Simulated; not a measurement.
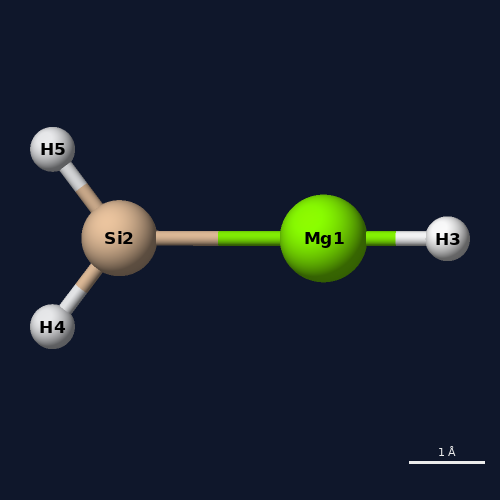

The view is orthographic, and the bar gives the scale. The species has charge +1 and is a spin singlet. Computed geometry: PBE0-D4/def2-TZVP optimisation. No frequency run is at hand to confirm it as a minimum.

Write Cartesian coordinates in Å in the frame of the picture: x to the right, y up, z towards the viewer, origin at the mean of the atomic positions.

```xyz
5
H3MgSi
Mg   1.66   0.00   0.15
Si  -1.07   0.00  -0.10
H    3.32  -0.01   0.31
H   -1.96  -1.18  -0.20
H   -1.96   1.19  -0.16
```

Timing: the PBE0-D4/def2-TZVP run behind this (5 atoms in its input) needed 6.5 s of wall time on 2 threads of Arm Neoverse V1. The host was shared, and the program was a development build.
